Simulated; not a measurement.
Ga2SbN: geometry relaxation (part 1 of 2)

Ga2SbN (P3m1, 4 atoms in the cell), computed with DFT PBEsol, scalar-relativistic, plane waves, PAW, no spin polarisation.

It belongs to a series of runs on one base structure; here: relaxed again at 5 GPa on a finer mesh. Figures and captions count atoms from 1; the log counts them from 0 in places.

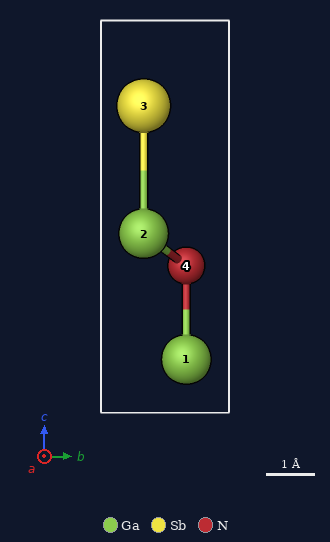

**Figure 1.** The starting structure (ball-and-stick view of the cell of the calculation, along the a axis; atoms are numbered from 1 in the order of the input). An atom can appear more than once, as a periodic image. Near neighbours in the periodic cell (some may lie outside the picture): Ga has 1 N at 1.97 Å; Ga has 3 N at 1.91 Å and 1 Sb at 2.68 Å; Sb has 1 Ga at 2.68 Å and 6 Sb at 3.10 Å; N has 4 Ga at 1.91 to 1.97 Å.

### Input file
```yaml
crystal:
  lattice:
    - [3.1002875914, 0.0, 0.0]
    - [-1.5501437957, 2.6849278132, 0.0]
    - [0.0, 0.0, 8.2318010671]
  atoms:
    - { symbol: Ga, position: [0.3333333333, 0.6666666667, 0.1357482587] }
    - { symbol: Ga, position: [0.6666666667, 0.3333333333, 0.4566841379] }
    - { symbol: Sb, position: [0.6666666667, 0.3333333333, 0.7825628016] }
    - { symbol: "N", position: [0.3333333333, 0.6666666667, 0.3750048019] }
basis:
  ecutwfc: 420
kpoints:
  mp_grid: { grid: [18, 18, 6] }
hamiltonian:
  xc: pbesol
scf:
  occupations: { method: fermi_dirac, width: 0.15 }
output:
  forces: true
  stress: true
  eigenvalues: true
  write_density: true
  write_potential: true
  elf: true
  volumetric_format: npy
relax:
  adjacent_minimum: "off"
  f_tol: 0.001
  max_steps: 60
  cell: { stress_tol: 0.02, p_target: 5.0 }
```

Launch command:
```bash
dft run input.yaml --threads 2 --pin off --max-ram 6144MiB --backend cpu --events-out ev --progress --plain --runs-dir out
```

### Output
```
band count auto-derived: 29 (N_el = 46.0; filled up to band 23; 28 by the electrons, moments and atoms)
Engine: dft, x86_64-unknown-linux-gnu
Pseudopotentials: kind: paw
Pseudopotential: Ga, paw, valence charge 13, recommended cutoff 420 eV (normal), Ga.paw
Pseudopotential: Sb, paw, valence charge 15, recommended cutoff 420 eV (normal), Sb.paw
Pseudopotential: N, paw, valence charge 5, recommended cutoff 420 eV (normal), N.paw
Functional definition: PBEsol
  exchange = pbesol_x
  correlation = pbesol_c
Crystal: 4 atoms, lattice volume = 68.522 Å³
Basis set: ecut = 420 eV, 1359 PW (Γ), exchange–correlation on 48×48×120 points (8 copies of the dense FFT grid, shifted against one another)
Bands: 29, of which v1, the nominal top of the filled ones, is band 23 counted from 1 (22 counted from 0)
Symmetry: 6 space group operations
Space group: P3m1 (ITA 156), of the structure as read, at distance tolerance 4.1e-5 Å
k-points: 202 of 1944 (time reversal used)
Non-local potential: Ga, projectors of the file, l = 0: 2, l = 1: 2, l = 2: 3, l = 3: 1
Non-local potential: Sb, projectors of the file, l = 0: 2, l = 1: 2, l = 2: 2, l = 3: 2
Non-local potential: N, projectors of the file, l = 0: 2, l = 1: 2, l = 2: 1
PAW form: soft (Blöchl's): semilocal exchange-correlation on the pseudo side does not see the compensation charge
PAW frozen core: Ga, regenerated for the run's functional, and the local potential with it (the file was generated under x = pbe(κ = 0.804, μ = 0.2195149727645171), c = pbe(β = 0.06672455060314922))
PAW frozen core: Sb, regenerated for the run's functional, and the local potential with it (the file was generated under x = pbe(κ = 0.804, μ = 0.2195149727645171), c = pbe(β = 0.06672455060314922))
PAW frozen core: N, regenerated for the run's functional, and the local potential with it (the file was generated under x = pbe(κ = 0.804, μ = 0.2195149727645171), c = pbe(β = 0.06672455060314922))
PAW one-centre angular grid: Ga, 590 points (default); XC on 64 Gauss nodes
PAW one-centre angular grid: Sb, 590 points (default); XC on 64 Gauss nodes
PAW one-centre angular grid: N, 110 points (default); XC on 64 Gauss nodes
Initial density: superposition of atomic densities (neutral atoms: chi_scale 0, normalization atom), corrected by the library's trained network
Initial wavefunctions: pseudopotential atomic-orbital guess
Functional: x = pbesol(κ = 0.804, μ = 0.12345679012345678), c = pbesol(β = 0.046)
SCF iter   1: F=—  HF=-14273.229959 eV  |F-HF|=—  |Δ(HF+E_count)|=         —  Δρ=7.15e-3  dr2=5.76e-2  ethr=1.77e-3  ⟨swp⟩=5.9  Hψ=26867  notcnv=0
preconditioner: auto → Kerker (q_TF=auto, 2.553 Å⁻¹)  [metal: Δε(μ)=0.007 eV  Ē_g=19.079 eV  σ=0.150 eV  W_gap=0.01  n_scr=24 (ndim 8)  ℏωp=30.4 eV  f_vac=0.000  D(μ)=1.07/eV (n_scr^D=4)]
SCF iter   2: F=—  HF=-14273.220662 eV  |F-HF|=—  |Δ(HF+E_count)|=   9.30e-3  Δρ=3.24e-3  dr2=3.25e-2  ethr=1.25e-4  ⟨swp⟩=1.1  Hψ=7495  notcnv=0
SCF iter   3: F=—  HF=-14273.215953 eV  |F-HF|=—  |Δ(HF+E_count)|=   4.71e-3  Δρ=1.58e-3  dr2=1.11e-2  ethr=7.06e-5  ⟨swp⟩=1.0  Hψ=5796  notcnv=0
SCF iter   4: F=—  HF=-14273.213847 eV  |F-HF|=—  |Δ(HF+E_count)|=   2.11e-3  Δρ=9.78e-4  dr2=1.62e-3  ethr=2.42e-5  ⟨swp⟩=2.2  Hψ=8877  notcnv=0
SCF iter   5: F=—  HF=-14273.213416 eV  |F-HF|=—  |Δ(HF+E_count)|=   4.31e-4  Δρ=4.29e-4  dr2=4.44e-4  ethr=3.51e-6  ⟨swp⟩=2.0  Hψ=9264  notcnv=0
SCF iter   6: F=—  HF=-14273.213276 eV  |F-HF|=—  |Δ(HF+E_count)|=   1.40e-4  Δρ=1.65e-4  dr2=6.97e-5  ethr=9.65e-7  ⟨swp⟩=2.0  Hψ=8936  notcnv=0
SCF iter   7: F=—  HF=-14273.213255 eV  |F-HF|=—  |Δ(HF+E_count)|=   2.12e-5  Δρ=6.27e-5  dr2=4.90e-6  ethr=1.52e-7  ⟨swp⟩=2.3  Hψ=7753  notcnv=0  defer=9
SCF iter   8: F=—  HF=-14273.213254 eV  |F-HF|=—  |Δ(HF+E_count)|=   5.81e-7  Δρ=1.45e-5  dr2=2.70e-7  ethr=1.07e-8  ⟨swp⟩=2.0  Hψ=6742  notcnv=0  defer=9
SCF iter   9: F=—  HF=-14273.213254 eV  |F-HF|=—  |Δ(HF+E_count)|=   6.49e-8  Δρ=1.12e-5  dr2=6.15e-8  ethr=2.17e-10  ⟨swp⟩=10.1  Hψ=42691  notcnv=0
SCF iter  10: F=-14273.213254 eV  HF=-14273.213254 eV  |F-HF|=1.93e-8  |Δ(HF+E_count)|=   6.89e-8  Δρ=4.09e-6  dr2=1.81e-8  ethr=1.34e-10  ⟨swp⟩=8.5  Hψ=37841  notcnv=0
SCF 1 converged in 10 iterations: F = -14273.213254 eV  dr2 = 1.81e-8
  greatest PAW one-centre occupation: 0.997 electrons in one spin orbital (limit 2), on the Sb atom at site 2 (counted from 0), in its partial waves of l = 2
relax step   1: F+E_penalty+E_count = -14273.21325404 eV  Δ(F+E_penalty+E_count) = +0.000e0 eV  max|allowed force component| = 1.170e-2 eV/Å  Δτ_max = 0.0000 Å  P = +4.915 GPa  Ω = 68.522 Å³  (10 SCF iters, dr2 threshold 1.00e-7 eV, accepted)
Crystal: 4 atoms, lattice volume = 68.352 Å³
Initial density: handed on by an earlier stage of this run
Initial wavefunctions: those handed on with the density
iter 1 solved again at ethr=1.70e-7 eV; its pass at ethr=3.10e-3 eV (dr2=7.83e-5 eV) is discarded
SCF iter   1: F=—  HF=-14273.208164 eV  |F-HF|=—  |Δ(HF+E_count)|=         —  Δρ=3.73e-4  dr2=7.80e-5  ethr=1.70e-7  ⟨swp⟩=2.4  Hψ=28481  notcnv=0
preconditioner: auto → Kerker (q_TF=auto, 2.554 Å⁻¹)  [metal: Δε(μ)=0.022 eV  Ē_g=19.116 eV  σ=0.150 eV  W_gap=0.04  n_scr=24 (ndim 8)  ℏωp=30.5 eV  f_vac=0.000  D(μ)=1.11/eV (n_scr^D=4)]
SCF iter   2: F=—  HF=-14273.208145 eV  |F-HF|=—  |Δ(HF+E_count)|=   1.86e-5  Δρ=2.11e-4  dr2=3.73e-5  ethr=1.70e-7  ⟨swp⟩=1.0  Hψ=5858  notcnv=0
SCF iter   3: F=—  HF=-14273.208140 eV  |F-HF|=—  |Δ(HF+E_count)|=   5.43e-6  Δρ=4.18e-5  dr2=4.11e-6  ethr=8.11e-8  ⟨swp⟩=2.5  Hψ=9886  notcnv=0
SCF iter   4: F=—  HF=-14273.208139 eV  |F-HF|=—  |Δ(HF+E_count)|=   5.98e-7  Δρ=2.80e-5  dr2=1.51e-6  ethr=8.94e-9  ⟨swp⟩=2.0  Hψ=9107  notcnv=0
SCF iter   5: F=—  HF=-14273.208139 eV  |F-HF|=—  |Δ(HF+E_count)|=   3.74e-7  Δρ=9.84e-6  dr2=3.24e-7  ethr=3.29e-9  ⟨swp⟩=2.0  Hψ=8358  notcnv=0
SCF iter   6: F=—  HF=-14273.208139 eV  |F-HF|=—  |Δ(HF+E_count)|=   4.35e-8  Δρ=6.47e-6  dr2=7.89e-8  ethr=7.05e-10  ⟨swp⟩=2.0  Hψ=8894  notcnv=0
SCF iter   7: F=-14273.208139 eV  HF=-14273.208139 eV  |F-HF|=1.04e-8  |Δ(HF+E_count)|=   1.53e-8  Δρ=2.22e-6  dr2=1.28e-8  ethr=9.06e-11  ⟨swp⟩=7.9  Hψ=33240  notcnv=0
SCF 2 converged in 7 iterations: F = -14273.208139 eV  dr2 = 1.28e-8
relax step   2: F+E_penalty+E_count = -14273.20813859 eV  Δ(F+E_penalty+E_count) = +5.115e-3 eV  max|allowed force component| = 1.232e-2 eV/Å  Δτ_max = 0.0064 Å  P = +5.055 GPa  Ω = 68.352 Å³  energy of the carried Pulay correction = +2.073e-4 eV  (7 SCF iters, dr2 threshold 4.17e-8 eV, rejected (line search))
Crystal: 4 atoms, lattice volume = 68.441 Å³
iter 1 solved again at ethr=5.93e-8 eV; its pass at ethr=3.10e-3 eV (dr2=2.73e-5 eV) is discarded
SCF iter   1: F=—  HF=-14273.210897 eV  |F-HF|=—  |Δ(HF+E_count)|=         —  Δρ=2.14e-4  dr2=2.70e-5  ethr=5.93e-8  ⟨swp⟩=2.4  Hψ=28034  notcnv=0
preconditioner: auto → Kerker (q_TF=auto, 2.553 Å⁻¹)  [metal: Δε(μ)=0.020 eV  Ē_g=19.114 eV  σ=0.150 eV  W_gap=0.03  n_scr=24 (ndim 8)  ℏωp=30.4 eV  f_vac=0.000  D(μ)=1.10/eV (n_scr^D=4)]
SCF iter   2: F=—  HF=-14273.210885 eV  |F-HF|=—  |Δ(HF+E_count)|=   1.13e-5  Δρ=1.21e-4  dr2=1.29e-5  ethr=5.86e-8  ⟨swp⟩=1.0  Hψ=5858  notcnv=0
SCF iter   3: F=—  HF=-14273.210882 eV  |F-HF|=—  |Δ(HF+E_count)|=   2.95e-6  Δρ=2.40e-5  dr2=1.29e-6  ethr=2.81e-8  ⟨swp⟩=2.5  Hψ=9641  notcnv=0
SCF iter   4: F=—  HF=-14273.210881 eV  |F-HF|=—  |Δ(HF+E_count)|=   1.21e-6  Δρ=1.77e-5  dr2=4.97e-7  ethr=2.80e-9  ⟨swp⟩=2.0  Hψ=8890  notcnv=0
SCF iter   5: F=—  HF=-14273.210881 eV  |F-HF|=—  |Δ(HF+E_count)|=   1.60e-7  Δρ=5.39e-6  dr2=9.43e-8  ethr=1.08e-9  ⟨swp⟩=2.0  Hψ=8512  notcnv=0
SCF iter   6: F=—  HF=-14273.210881 eV  |F-HF|=—  |Δ(HF+E_count)|=   8.69e-9  Δρ=3.28e-6  dr2=1.70e-8  ethr=2.05e-10  ⟨swp⟩=1.8  Hψ=6164  notcnv=0
SCF iter   7: F=—  HF=-14273.210881 eV  |F-HF|=—  |Δ(HF+E_count)|=   3.60e-9  Δρ=1.47e-6  dr2=4.42e-9  ethr=3.69e-11  ⟨swp⟩=2.1  Hψ=8737  notcnv=0
SCF iter   8: F=—  HF=-14273.210881 eV  |F-HF|=—  |Δ(HF+E_count)|=  7.11e-10  Δρ=5.75e-7  dr2=5.28e-10  ethr=9.62e-12  ⟨swp⟩=2.0  Hψ=6720  notcnv=0
SCF iter   9: F=—  HF=-14273.210881 eV  |F-HF|=—  |Δ(HF+E_count)|=  1.27e-10  Δρ=1.94e-7  dr2=5.57e-11  ethr=1.15e-12  ⟨swp⟩=2.3  Hψ=8493  notcnv=0
SCF iter  10: F=—  HF=-14273.210881 eV  |F-HF|=—  |Δ(HF+E_count)|=  7.28e-12  Δρ=1.37e-7  dr2=1.65e-11  ethr=1.00e-12  ⟨swp⟩=2.0  Hψ=7007  notcnv=0
SCF iter  11: F=-14273.210881 eV  HF=-14273.210881 eV  |F-HF|=0.00e0  |Δ(HF+E_count)|=  1.46e-11  Δρ=5.56e-8  dr2=3.77e-12  ethr=1.00e-12  ⟨swp⟩=5.8  Hψ=24725  notcnv=0
SCF 3 converged in 11 iterations: F = -14273.210881 eV  dr2 = 3.77e-12
relax step   3: F+E_penalty+E_count = -14273.21088096 eV  Δ(F+E_penalty+E_count) = +2.373e-3 eV  max|allowed force component| = 5.486e-3 eV/Å  Δτ_max = 0.0027 Å  P = +4.988 GPa  Ω = 68.441 Å³  energy of the carried Pulay correction = +9.803e-5 eV  (11 SCF iters, accepted)
Crystal: 4 atoms, lattice volume = 68.445 Å³
iter 1 solved again at ethr=4.59e-8 eV; its pass at ethr=3.10e-3 eV (dr2=2.11e-5 eV) is discarded
SCF iter   1: F=—  HF=-14273.210997 eV  |F-HF|=—  |Δ(HF+E_count)|=         —  Δρ=1.34e-4  dr2=2.14e-5  ethr=4.59e-8  ⟨swp⟩=1.3  Hψ=22898  notcnv=0
preconditioner: auto → Kerker (q_TF=auto, 2.553 Å⁻¹)  [metal: Δε(μ)=0.019 eV  Ē_g=19.113 eV  σ=0.150 eV  W_gap=0.03  n_scr=24 (ndim 8)  ℏωp=30.4 eV  f_vac=0.000  D(μ)=1.11/eV (n_scr^D=4)]
SCF iter   2: F=—  HF=-14273.210988 eV  |F-HF|=—  |Δ(HF+E_count)|=   8.92e-6  Δρ=6.89e-5  dr2=9.53e-6  ethr=4.59e-8  ⟨swp⟩=1.0  Hψ=5858  notcnv=0
SCF iter   3: F=—  HF=-14273.210985 eV  |F-HF|=—  |Δ(HF+E_count)|=   2.81e-6  Δρ=2.29e-5  dr2=1.46e-6  ethr=2.07e-8  ⟨swp⟩=1.0  Hψ=5863  notcnv=0
SCF iter   4: F=—  HF=-14273.210987 eV  |F-HF|=—  |Δ(HF+E_count)|=   2.23e-6  Δρ=1.10e-5  dr2=3.04e-7  ethr=3.16e-9  ⟨swp⟩=2.0  Hψ=9237  notcnv=0
SCF iter   5: F=—  HF=-14273.210987 eV  |F-HF|=—  |Δ(HF+E_count)|=   6.57e-8  Δρ=5.55e-6  dr2=1.11e-7  ethr=6.61e-10  ⟨swp⟩=2.0  Hψ=8041  notcnv=0
SCF iter   6: F=—  HF=-14273.210987 eV  |F-HF|=—  |Δ(HF+E_count)|=   2.25e-8  Δρ=3.01e-6  dr2=2.62e-8  ethr=2.41e-10  ⟨swp⟩=2.0  Hψ=8742  notcnv=0
SCF iter   7: F=—  HF=-14273.210987 eV  |F-HF|=—  |Δ(HF+E_count)|=   3.95e-9  Δρ=7.19e-7  dr2=2.20e-9  ethr=5.69e-11  ⟨swp⟩=2.0  Hψ=6313  notcnv=0
SCF iter   8: F=-14273.210987 eV  HF=-14273.210987 eV  |F-HF|=1.27e-10  |Δ(HF+E_count)|=  1.89e-10  Δρ=2.84e-7  dr2=1.64e-10  ethr=4.09e-12  ⟨swp⟩=6.8  Hψ=28739  notcnv=0
SCF 4 converged in 8 iterations: F = -14273.210987 eV  dr2 = 1.64e-10
relax step   4: F+E_penalty+E_count = -14273.21098740 eV  Δ(F+E_penalty+E_count) = -1.064e-4 eV  max|allowed force component| = 1.751e-2 eV/Å  Δτ_max = 0.0013 Å  P = +5.002 GPa  Ω = 68.445 Å³  energy of the carried Pulay correction = +9.329e-5 eV  (8 SCF iters, dr2 threshold 1.88e-9 eV, rejected (line search))
Crystal: 4 atoms, lattice volume = 68.439 Å³
iter 1 solved again at ethr=2.56e-8 eV; its pass at ethr=3.10e-3 eV (dr2=1.18e-5 eV) is discarded
SCF iter   1: F=—  HF=-14273.210811 eV  |F-HF|=—  |Δ(HF+E_count)|=         —  Δρ=1.05e-4  dr2=1.20e-5  ethr=2.56e-8  ⟨swp⟩=1.5  Hψ=23041  notcnv=0
SCF iter   2: F=—  HF=-14273.210802 eV  |F-HF|=—  |Δ(HF+E_count)|=   9.11e-6  Δρ=5.48e-5  dr2=5.50e-6  ethr=2.56e-8  ⟨swp⟩=1.0  Hψ=5858  notcnv=0
SCF iter   3: F=—  HF=-14273.210802 eV  |F-HF|=—  |Δ(HF+E_count)|=   8.16e-8  Δρ=1.67e-5  dr2=7.94e-7  ethr=1.20e-8  ⟨swp⟩=1.1  Hψ=6026  notcnv=0
SCF iter   4: F=—  HF=-14273.210805 eV  |F-HF|=—  |Δ(HF+E_count)|=   2.67e-6  Δρ=8.64e-6  dr2=2.04e-7  ethr=1.73e-9  ⟨swp⟩=2.0  Hψ=9214  notcnv=0
SCF iter   5: F=—  HF=-14273.210805 eV  |F-HF|=—  |Δ(HF+E_count)|=   5.05e-8  Δρ=3.84e-6  dr2=6.45e-8  ethr=4.44e-10  ⟨swp⟩=2.0  Hψ=8250  notcnv=0
SCF iter   6: F=—  HF=-14273.210805 eV  |F-HF|=—  |Δ(HF+E_count)|=   1.10e-8  Δρ=2.40e-6  dr2=1.52e-8  ethr=1.40e-10  ⟨swp⟩=2.0  Hψ=8725  notcnv=0
SCF iter   7: F=—  HF=-14273.210805 eV  |F-HF|=—  |Δ(HF+E_count)|=   2.22e-9  Δρ=5.74e-7  dr2=1.22e-9  ethr=3.29e-11  ⟨swp⟩=2.3  Hψ=7505  notcnv=0
SCF iter   8: F=—  HF=-14273.210805 eV  |F-HF|=—  |Δ(HF+E_count)|=  8.00e-11  Δρ=2.05e-7  dr2=9.00e-11  ethr=2.64e-12  ⟨swp⟩=1.7  Hψ=6040  notcnv=0
SCF iter   9: F=—  HF=-14273.210805 eV  |F-HF|=—  |Δ(HF+E_count)|=  1.09e-11  Δρ=1.14e-7  dr2=1.25e-11  ethr=1.00e-12  ⟨swp⟩=1.0  Hψ=5858  notcnv=0
SCF iter  10: F=—  HF=-14273.210805 eV  |F-HF|=—  |Δ(HF+E_count)|=    0.00e0  Δρ=7.88e-8  dr2=3.92e-12  ethr=1.00e-12  ⟨swp⟩=5.9  Hψ=25567  notcnv=0
SCF iter  11: F=-14273.210805 eV  HF=-14273.210805 eV  |F-HF|=1.82e-12  |Δ(HF+E_count)|=  5.46e-12  Δρ=2.58e-8  dr2=6.62e-13  ethr=1.00e-12  ⟨swp⟩=5.0  Hψ=23255  notcnv=0
SCF 5 converged in 11 iterations: F = -14273.210805 eV  dr2 = 6.62e-13
relax step   5: F+E_penalty+E_count = -14273.21080465 eV  Δ(F+E_penalty+E_count) = +7.631e-5 eV  max|allowed force component| = 3.444e-4 eV/Å  Δτ_max = 0.0003 Å  P = +4.999 GPa  Ω = 68.439 Å³  energy of the carried Pulay correction = +1.012e-4 eV  (11 SCF iters, accepted)
Initial wavefunctions: pseudopotential atomic-orbital guess (no wavefunctions were taken with the density)
iter 1 solved again at ethr=1.41e-7 eV; its pass at ethr=3.10e-3 eV (dr2=6.51e-5 eV) is discarded
```

Run time: the PBEsol cell relaxation behind this (4 atoms in its input) took 67 s of wall time on 2 threads of Intel Xeon 6975P-C (Granite Rapids), with a peak memory of 0.68 GiB. The host was shared, so the time is rough. The program was a development build.
